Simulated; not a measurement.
```xyz
10

C     0.4023   -0.9645   -1.3262
F     1.0266    1.7613    0.5307
O    -0.3116   -0.4416   -0.1288
Si    0.4797    0.4404    1.2427
H     1.3934   -1.2737   -0.9757
H    -1.2643   -0.3005   -0.2909
H     1.5629   -0.4764    1.6128
H     0.4682   -0.1605   -2.0690
H    -0.1673   -1.8280   -1.6873
H    -0.6733    0.6833    2.1177
```

Geometry: B3LYP-D3(BJ)/def2-SVP.

The calculation used an electronic-structure code, isolated molecule in a Gaussian basis; Kohn-Sham density functional theory, functional PBE0.

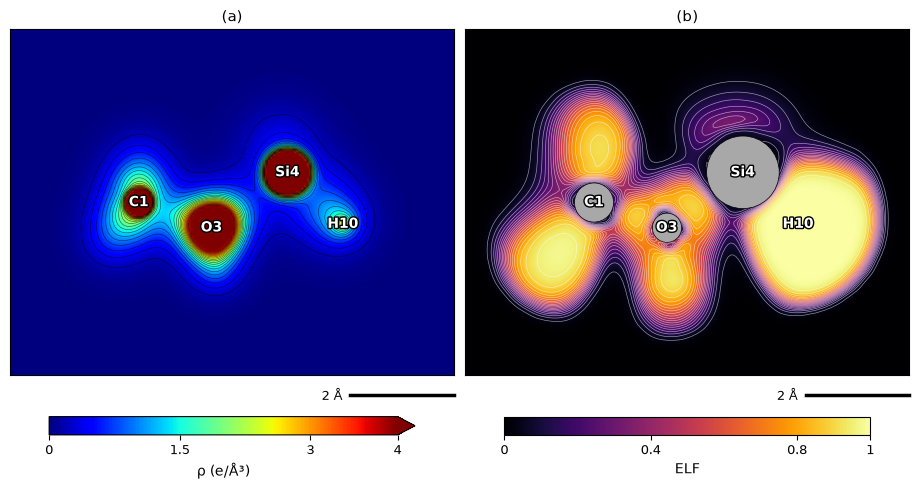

CH$_{6}$FOSi (SMILES C[OH+][SiH2]F) (charge +1). (a) total electron density; (b) electron localisation function on the plane of atoms O3, Si4 and H10. Grey discs cover the atomic cores in the ELF map.

What do the fields say about this system?

Atoms in the plane: C, O, Si and H.
C–O (1.49 Å): ρ at the midpoint is about 1.6 e/Å³, with its minimum of 1.3 e/Å³ about 0.5 Å from C; the ELF peaks at about 0.90 between the atoms; a shared but strongly polarised pair.
Si–O (1.81 Å): the density is about 0.8 e/Å³ at the midpoint; the ELF peaks at about 0.90 between the atoms, as expected for a shared but strongly polarised pair.
Si–H (1.47 Å): the density is about 0.9 e/Å³ at the midpoint; the ELF climbs to about 1 towards the hydrogen, as it does in any bond to H.

Time and hardware: the run behind this (10 atoms in its input) took 24 s of wall time on one thread of Intel Xeon at 2.5 GHz (Skylake/Cascade Lake). Launch command: `dft run input.yaml --threads 1 --pin off --max-ram 2610MiB --events-out events.jsonl --progress --plain --runs-dir runs`. The host was shared, so the time is rough. The program was a development build.
